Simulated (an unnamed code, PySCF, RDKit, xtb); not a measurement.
# C2H8NSb: a search for the lowest isomer, part 3 of 3

Only the formula C2H8NSb is given. Aim: find the structure of lowest free energy at 298.15 K, then its properties.

xtb, the unnamed code and PySCF; isolated molecules. The steps go on from the part before.

## (12) Putting it together

Energies in kcal/mol from c189a; G adds the thermal terms to the CCSD(T)/def2-SVP + MP2/def2-TZVPP - MP2/def2-SVP energy. The columns left of the relaxed level are at the tight-binding geometries.

```
label                 SMILES     spin  GFN2-xTB  HF/STO-3G  r2SCAN-D4/def2-SVP  B3LYP-D3(BJ)/def2-SVP  HF/def2-SVP  MP2/def2-SVP  CCSD(T)/def2-SVP + MP2/def2-TZVPP - MP2/def2-SVP    G  share at equilibrium     T1
c189a  [CH3][Sb]([CH3])[NH2]  singlet       0.0        0.0                 0.0                    0.0          0.0           0.0                                               0.0  0.0               100.0 %  0.010
c882b       C[CH2][SbH][NH2]  singlet       0.0       12.6                 6.8                    4.4          4.4           4.1                                               7.6  8.4               < 0.1 %  0.010
c882a       C[CH2][SbH][NH2]  singlet       0.2       11.4                 6.2                    5.3          5.0           5.1                                               8.8  9.3               < 0.1 %  0.010
```

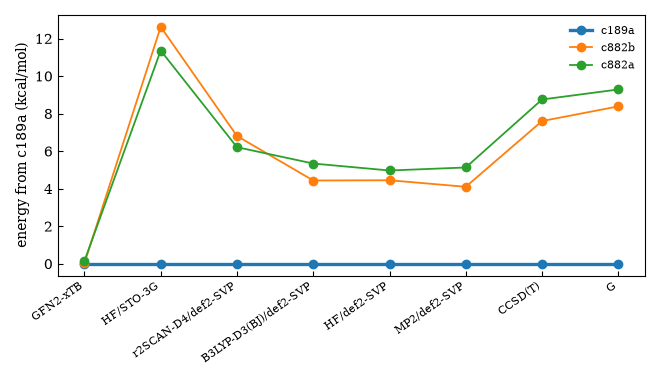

The finalists at each level, measured from c189a.

Lowest found: c189a, `[CH3][Sb]([CH3])[NH2]`, a singlet of point group C1. Bond lengths: C1–Sb4 2.183 Å, C2–Sb4 2.198 Å, N3–Sb4 2.076 Å, C1–H5 1.100 Å, C1–H6 1.099 Å, C1–H7 1.100 Å, C2–H8 1.101 Å, C2–H9 1.100 Å, C2–H10 1.101 Å, N3–H11 1.022 Å, N3–H12 1.021 Å. Some angles: C1–Sb4–C2 92.9°, C1–Sb4–N3 92.6°, C2–Sb4–N3 99.1°, Sb4–C1–H5 109.3°, Sb4–C1–H6 109.3°, Sb4–C1–H7 110.1°, Sb4–C2–H8 109.7°, Sb4–C2–H9 110.2°, Sb4–C2–H10 109.7°, Sb4–N3–H11 112.6°.

```xyz
12

C    -1.4274   -1.4511   -2.1827
C     0.1167    0.9827   -0.8507
N    -1.5651   -1.1975    0.8846
Sb   -0.0371   -1.1854   -0.5209
H    -2.2631   -0.7438   -2.0745
H    -1.8171   -2.4787   -2.1686
H    -0.9139   -1.2679   -3.1385
H    -0.8910    1.4195   -0.9246
H     0.6599    1.4555   -0.0191
H     0.6619    1.1784   -1.7873
H    -2.1761   -0.3821    0.8063
H    -1.1967   -1.2072    1.8365
```

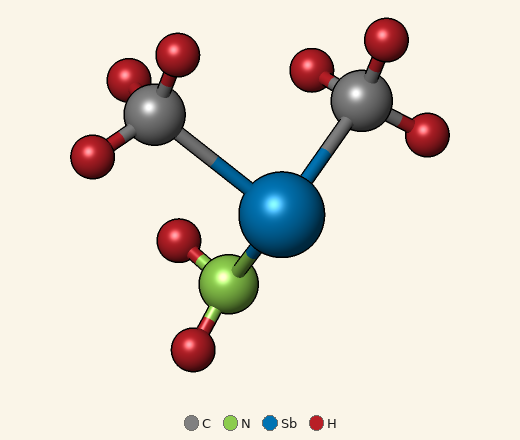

The lowest structure found, seen from a chosen angle (carbon grey, nitrogen green, antimony blue, hydrogen red).

## (13) Density, orbitals and dipole (PBE0/def2-TZVPD)

File input.yaml:

```yaml
crystal:
  periodic: [false, false, false]
  atoms:
    - {symbol: C, position_ang: [-1.427410, -1.451081, -2.182692]}
    - {symbol: C, position_ang: [0.116710, 0.982707, -0.850734]}
    - {symbol: N, position_ang: [-1.565109, -1.197547, 0.884583]}
    - {symbol: Sb, position_ang: [-0.037053, -1.185421, -0.520948]}
    - {symbol: H, position_ang: [-2.263068, -0.743790, -2.074479]}
    - {symbol: H, position_ang: [-1.817100, -2.478740, -2.168617]}
    - {symbol: H, position_ang: [-0.913912, -1.267941, -3.138520]}
    - {symbol: H, position_ang: [-0.891025, 1.419549, -0.924618]}
    - {symbol: H, position_ang: [0.659945, 1.455462, -0.019064]}
    - {symbol: H, position_ang: [0.661901, 1.178446, -1.787300]}
    - {symbol: H, position_ang: [-2.176149, -0.382071, 0.806285]}
    - {symbol: H, position_ang: [-1.196713, -1.207214, 1.836515]}
basis:
  gaussian:
    orbitals: def2-TZVPD
total_charge: 0
hamiltonian:
  xc: pbe0
output: {forces: true, orbitals: {seedname: orbitals}}
```

Started as:

```sh
$ dft run input.yaml --threads 2 --pin off --max-ram 4350MiB --events-out events.jsonl --progress --plain --runs-dir runs
```

Output (excerpt; [...] marks lines left out):

```text
Warning: RAYON_NUM_THREADS=2 ignored (pool sized by the plan → 2); use --threads N
Functional definition: PBE0
  name "PBE0"
[...]
1418 factors; their error is unknown
[...]
mean field -10229.56306594 eV, -375.9295088264 hartree, gradient 2.5e-5 eV, S^2 0.000000; 0 other end points of the search recorded, 0 dependent functions left out
[...]
reference -10229.56310796 eV, -375.9295103706 hartree; 25, 25 occupied and 214, 214 virtual orbitals, 1418 factors
[...]
Atom 7 at    -0.891025     1.419549    -0.924618 Å, force     0.274590    -0.143914     0.021724 eV/Å
Atom 8 at     0.659945     1.455462    -0.019064 Å, force    -0.151785    -0.154280    -0.228210 eV/Å
Atom 9 at     0.661901     1.178446    -1.787300 Å, force    -0.145342    -0.076608     0.257249 eV/Å
Atom 10 at    -2.176149    -0.382071     0.806285 Å, force     0.215114    -0.243190     0.017423 eV/Å
Atom 11 at    -1.196713    -1.207214     1.836515 Å, force    -0.099151     0.006441    -0.305363 eV/Å
Dipole moment:     0.082358     0.239455    -0.031232 e Å
```

It took 11 s on 2 threads of Intel Xeon Platinum 8259CL at 2.50GHz (Skylake/Cascade Lake), shared host; peak memory 0.7 GiB.

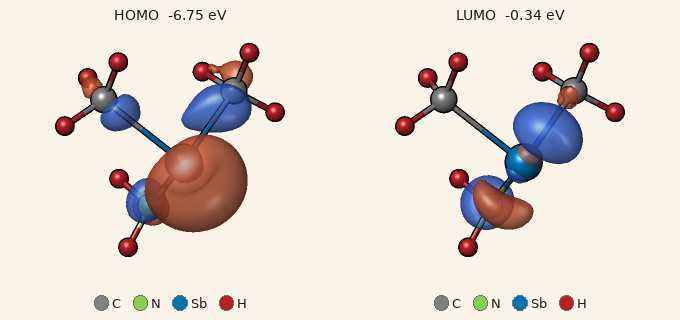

Frontier orbitals of this run, surfaces at ±0.2 Å^-3/2.

## (14) Frequencies after a tight-binding relaxation (GFN2-xTB)

File start.xyz:

```xyz
12
c189a
C     -1.427410    -1.451081    -2.182692
C      0.116710     0.982707    -0.850734
N     -1.565109    -1.197547     0.884583
Sb    -0.037053    -1.185421    -0.520948
H     -2.263068    -0.743790    -2.074479
H     -1.817100    -2.478740    -2.168617
H     -0.913912    -1.267941    -3.138520
H     -0.891025     1.419549    -0.924618
H      0.659945     1.455462    -0.019064
H      0.661901     1.178446    -1.787300
H     -2.176149    -0.382071     0.806285
H     -1.196713    -1.207214     1.836515
```

Started as:

```sh
$ xtb start.xyz --gfn 2 --ohess tight
```

Output (excerpt; [...] marks lines left out):

```text
[...]
         ::                     SUMMARY                     ::
         :::::::::::::::::::::::::::::::::::::::::::::::::::::
         :: total energy             -13.470819155659 Eh    ::
         :: gradient norm              0.000254973451 Eh/a0 ::
         :: HOMO-LUMO gap              5.144351969348 eV    ::
         ::.................................................::
         :: SCC energy               -13.625511670353 Eh    ::
         :: -> isotropic ES            0.029657456913 Eh    ::
         :: -> anisotropic ES          0.003673037597 Eh    ::
         :: -> anisotropic XC          0.007718158306 Eh    ::
         :: -> dispersion             -0.006916742059 Eh    ::
         :: repulsion energy           0.154692514694 Eh    ::
         :: add. restraining           0.000000000000 Eh    ::
         :: total charge               0.000000000000 e     ::
         :::::::::::::::::::::::::::::::::::::::::::::::::::::
[...]
          | TOTAL ENERGY              -13.470819155663 Eh   |
          | TOTAL ENTHALPY            -13.366320446365 Eh   |
          | TOTAL FREE ENERGY         -13.408261502812 Eh   |
          | GRADIENT NORM               0.000254912699 Eh/α |
[...]
```

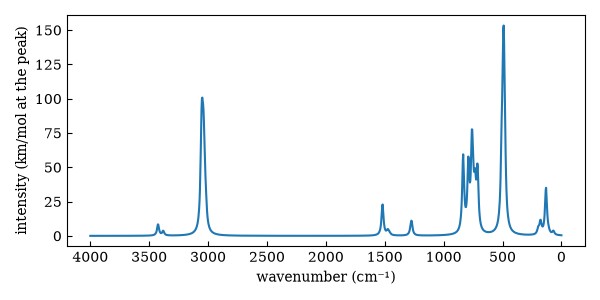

Harmonic infrared spectrum, unscaled, lines broadened by 10 cm⁻¹.

## (15) Electronic excitations (TD-PBE0/def2-SVPD)

An in-house driver calls PySCF's response routines at TD-PBE0/def2-SVPD; it has no typed input.

Output:

```text
coarse grid: 43288 points
cycle   1  E = -373.7270221782  dE = -2.401e+01  |g| = 2.907e+00  |ddm| = 1.323e+01
cycle   2  E = -372.0860463634  dE =  1.641e+00  |g| = 3.532e+00  |ddm| = 3.719e+01
cycle   3  E = -375.7201553657  dE = -3.634e+00  |g| = 3.586e-01  |ddm| = 3.569e+01
cycle   4  E = -375.7469709812  dE = -2.682e-02  |g| = 3.004e-01  |ddm| = 9.825e-01
cycle   5  E = -375.7699073117  dE = -2.294e-02  |g| = 1.079e-01  |ddm| = 5.941e-01
cycle   6  E = -375.7726877416  dE = -2.780e-03  |g| = 1.615e-02  |ddm| = 2.041e-01
cycle   7  E = -375.7727457009  dE = -5.796e-05  |g| = 6.856e-03  |ddm| = 3.897e-02
cycle   8  E = -375.7727580850  dE = -1.238e-05  |g| = 2.031e-03  |ddm| = 9.818e-03
cycle   9  E = -375.7727593765  dE = -1.292e-06  |g| = 3.693e-04  |ddm| = 3.289e-03
final grid: 90432 points
cycle  10  E = -375.7727710028  dE = -6.437e-08  |g| = 4.458e-04  |ddm| = 5.255e-03
cycle  11  E = -375.7727709479  dE =  5.484e-08  |g| = 6.264e-04  |ddm| = 1.300e-03
cycle  12  E = -375.7727710604  dE = -1.125e-07  |g| = 3.707e-05  |ddm| = 7.053e-04
cycle  13  E = -375.7727710608  dE = -4.075e-10  |g| = 6.064e-06  |ddm| = 7.335e-05
converged SCF energy = -375.7727710608

Static polarisability (au): isotropic 80.422, principal 73.036 82.936 85.295

Singlet excitations
state   eV       nm        f      main configurations
  1   5.4696    226.7   0.01989   H-1->L 0.69, H->L 0.29
  2   5.5472    223.5   0.09915   H->L 0.65, H-1->L 0.27
  3   6.0010    206.6   0.10704   H->L+1 0.84, H-1->L+1 0.09
  4   6.2605    198.0   0.08460   H-1->L+1 0.81, H->L+1 0.09
  5   6.3411    195.5   0.02299   H->L+2 0.95
  6   6.5456    189.4   0.03908   H-1->L+2 0.94
  7   6.7969    182.4   0.27886   H->L+3 0.95
  8   7.1067    174.5   0.02801   H-2->L 0.57, H-1->L+3 0.34

Triplet excitations (Tamm-Dancoff, eV): 4.4434 4.8536 5.0257
```

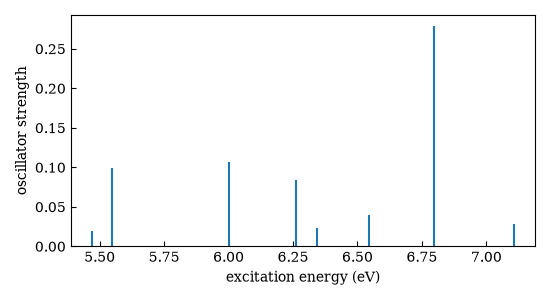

Vertical excitations as sticks.

The roots found:

```
excited state  energy (eV)  strength
            1        5.470    0.0199
            2        5.547    0.0992
            3        6.001    0.1070
            4        6.261    0.0846
            5        6.341    0.0230
            6        6.546    0.0391
            7        6.797    0.2789
            8        7.107    0.0280
```

## (16) The cation at the same geometry (PBE0/def2-TZVPD)

input.yaml: that of step 13 with these lines changed.

```diff
@@ -18,5 +18,7 @@
     orbitals: def2-TZVPD
-total_charge: 0
+total_charge: 1
+magnetization:
+  spin_polarized: true
+  initial_magnetization: 1
 hamiltonian:
   xc: pbe0
-output: {forces: true, orbitals: {seedname: orbitals}}
```

Started as:

```sh
$ dft run input.yaml --threads 2 --pin off --max-ram 4350MiB --events-out events.jsonl --progress --plain --runs-dir runs
```

Output (excerpt; [...] marks lines left out):

```text
Warning: RAYON_NUM_THREADS=2 ignored (pool sized by the plan → 2); use --threads N
Functional definition: PBE0
  name "PBE0"
[...]
1418 factors; their error is unknown
[...]
mean field -10220.89839924 eV, -375.6110881983 hartree, gradient 1.0e-5 eV, S^2 0.758706; 2 other end points of the search recorded, 0 dependent functions left out
reference -10220.89843690 eV, -375.6110895821 hartree; 25, 24 occupied and 214, 215 virtual orbitals, 1418 factors
Total energy: -10220.89843690 eV, -375.6110895821 hartree
```

It took 33 s on 2 threads of Intel Xeon Platinum 8259CL at 2.50GHz (Skylake/Cascade Lake), shared host; peak memory 1.1 GiB.

Difference from the parent: 8.66 eV.

## (17) The anion at the same geometry (PBE0/def2-TZVPD)

input.yaml: that of step 16 with these lines changed.

```diff
@@ -1 +1,4 @@
+basis:
+  gaussian:
+    orbitals: def2-TZVPD
 crystal:
@@ -5,3 +8,3 @@
     - {symbol: C, position_ang: [0.116710, 0.982707, -0.850734]}
-    - {symbol: N, position_ang: [-1.565109, -1.197547, 0.884583]}
+    - {symbol: "N", position_ang: [-1.565109, -1.197547, 0.884583]}
     - {symbol: Sb, position_ang: [-0.037053, -1.185421, -0.520948]}
@@ -15,6 +18,7 @@
     - {symbol: H, position_ang: [-1.196713, -1.207214, 1.836515]}
-basis:
-  gaussian:
-    orbitals: def2-TZVPD
-total_charge: 1
+scf:
+  lower_state_search: "off"
+hamiltonian:
+  xc: {name: PBE0}
+total_charge: -1
 magnetization:
@@ -22,3 +26 @@
   initial_magnetization: 1
-hamiltonian:
-  xc: pbe0
```

Started as:

```sh
$ dft run input.yaml --threads 2 --pin off --max-ram 4350MiB --events-out events.jsonl --progress --plain --runs-dir runs
```

Output (excerpt; [...] marks lines left out):

```text
Warning: RAYON_NUM_THREADS=2 ignored (pool sized by the plan → 2); use --threads N
Functional definition: PBE0
  name "PBE0"
[...]
1418 factors; their error is unknown
[...]
mean field -10228.58826512 eV, -375.8936855570 hartree, gradient 6.4e-6 eV, S^2 0.752870; 0 other end points of the search recorded, 0 dependent functions left out
reference -10228.58830848 eV, -375.8936871504 hartree; 26, 25 occupied and 213, 214 virtual orbitals, 1418 factors
Total energy: -10228.58830848 eV, -375.8936871504 hartree
Checks for a lower state left out: stability, starts, cluster_reference, orbital_swaps, neighbouring_geometries, increment
```

It took 17 s on 2 threads of Intel Xeon Platinum 8259CL at 2.50GHz (Skylake/Cascade Lake), shared host; peak memory 0.77 GiB.

Parent less the species with the added electron: -0.97 eV. The extra electron isn't bound at this geometry, so the number measures the basis, not the molecule.

## (18) The triplet at the same geometry (PBE0/def2-TZVPD)

File input.yaml:

```yaml
crystal:
  periodic: [false, false, false]
  atoms:
    - symbol: C
      position_ang: [-1.427410, -1.451081, -2.182692]
    - symbol: C
      position_ang: [0.116710, 0.982707, -0.850734]
    - symbol: N
      position_ang: [-1.565109, -1.197547, 0.884583]
    - symbol: Sb
      position_ang: [-0.037053, -1.185421, -0.520948]
    - symbol: H
      position_ang: [-2.263068, -0.743790, -2.074479]
    - symbol: H
      position_ang: [-1.817100, -2.478740, -2.168617]
    - symbol: H
      position_ang: [-0.913912, -1.267941, -3.138520]
    - symbol: H
      position_ang: [-0.891025, 1.419549, -0.924618]
    - symbol: H
      position_ang: [0.659945, 1.455462, -0.019064]
    - symbol: H
      position_ang: [0.661901, 1.178446, -1.787300]
    - symbol: H
      position_ang: [-2.176149, -0.382071, 0.806285]
    - symbol: H
      position_ang: [-1.196713, -1.207214, 1.836515]
basis:
  gaussian:
    orbitals: def2-TZVPD
hamiltonian:
  xc: {name: PBE0}
magnetization:
  spin_polarized: true
  initial_magnetization: 2
```

Started as:

```sh
$ dft run input.yaml --threads 2 --pin off --max-ram 4350MiB --events-out events.jsonl --progress --plain --runs-dir runs
```

Output (excerpt; [...] marks lines left out):

```text
Warning: RAYON_NUM_THREADS=2 ignored (pool sized by the plan → 2); use --threads N
Functional definition: PBE0
  name "PBE0"
[...]
1418 factors; their error is unknown
[...]
mean field -10225.18780899 eV, -375.7687210991 hartree, gradient 1.7e-5 eV, S^2 2.006849; 4 other end points of the search recorded, 0 dependent functions left out
reference -10225.18785922 eV, -375.7687229452 hartree; 26, 24 occupied and 213, 215 virtual orbitals, 1418 factors
Total energy: -10225.18785922 eV, -375.7687229452 hartree
```

Wall time 21 s (2 threads of Intel Xeon Platinum 8259CL at 2.50GHz (Skylake/Cascade Lake), shared host); peak memory 0.83 GiB.

It lies 4.38 eV above the singlet.

## (19) Outcome

What follows sums up all 3 parts.

| quantity | value |
| --- | --- |
| lowest structure found | [CH3][Sb]([CH3])[NH2], singlet, C1 |
| next finalist | C[CH2][SbH][NH2], singlet, 8.4 kcal/mol higher in G |
| share at equilibrium, among the finalists | 100.0 % |
| funnel | 66 starts, 65 minima at GFN2-xTB, 18 screening runs, 6 relaxed, 3 ranked |
| harmonic wavenumbers, lowest and highest (B3LYP-D3(BJ)/def2-SVP) | 95 and 3581 cm⁻¹ |
| rotational constants, same geometry | 0.1292, 0.123, 0.09939 cm⁻¹ |
| dipole moment (PBE0/def2-TZVPD) | 1.23 D |
| HOMO energy (PBE0/def2-TZVPD) | -6.75 eV |
| LUMO energy (PBE0/def2-TZVPD) | -0.34 eV |
| HOMO–LUMO gap (PBE0/def2-TZVPD) | 6.41 eV |
| lowest excitation (TD-PBE0/def2-SVPD) | 5.47 eV (f = 0.020) |
| strongest of the states computed, same level | 6.80 eV (f = 0.279) |
| lowest triplet excitation, same level, Tamm-Dancoff | 4.44 eV |
| vertical ionisation energy | 8.66 eV |
| vertical electron affinity | -0.97 eV (unbound: the value depends on the basis) |
| vertical triplet less singlet | +4.38 eV |

What this shows: The lowest structure found is `[CH3][Sb]([CH3])[NH2]`. Among the finalists first place is clear (8.4 kcal/mol); structures outside the list aren't covered. HF/STO-3G, r2SCAN-D4/def2-SVP, B3LYP-D3(BJ)/def2-SVP, HF/def2-SVP and MP2/def2-SVP already put its bonding pattern lowest among the structures in one piece; GFN2-xTB favours the singlet C[N](C)[SbH2] (c354a, not a finalist). Spin-orbit coupling, which matters for elements this heavy, is left out. 10 minima inside the window were never screened. The search is not exhaustive (a finite list of starts, one conformer a finalist), so a lower isomer can't be ruled out. Patterns outside the rules of the enumeration were met only by chance.
